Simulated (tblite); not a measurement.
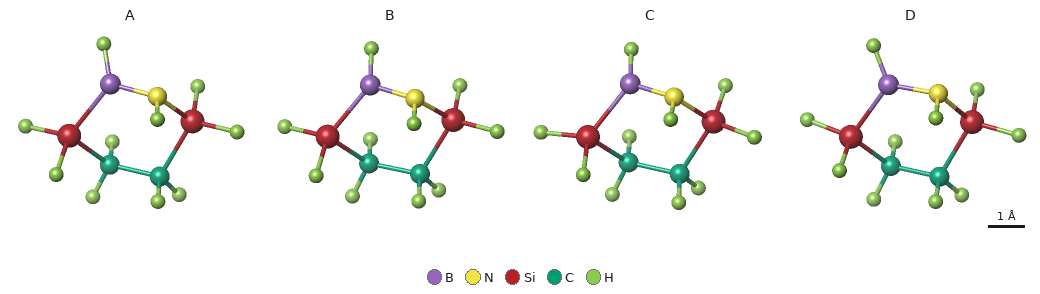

4 geometries from one relaxation of C₂H₁₀BNSi₂, in shuffled order. The picture is a ball-and-stick view, seen from a free direction.

All numbers below come from tblite 0.8.0, GFN2-xTB geometry optimisation, gas phase. 

Order the frames from highest to lowest energy.

D, A, B, C. They are steps 0, 19, 26, 79, at +11.3 kcal/mol, +2.70 kcal/mol, +0.95 kcal/mol relative to the last. The atom that moves furthest after the best rigid fit is an H atom (0.92 Å). By element the largest moves are H 0.92 Å, Si 0.24 Å, B 0.18 Å, N 0.16 Å, C 0.15 Å. Among the contacts that change: B–N 1.512 → 1.431 Å, C–Si 1.875 → 1.940 Å, N–Si 1.793 → 1.746 Å, H–N 1.060 → 1.014 Å. Bond angles that change, for instance: B–Si–H 111.6° → 123.8°, B–Si–C 104.5° → 92.6°, B–Si–H 109.3° → 119.8°. Among other motions, torsion angles change about B–N by about 30°. After 79 geometry steps the energy has fallen by 11.3 kcal/mol. Cost: 0.88 s on 1 thread of Arm Neoverse N1, on a shared host.
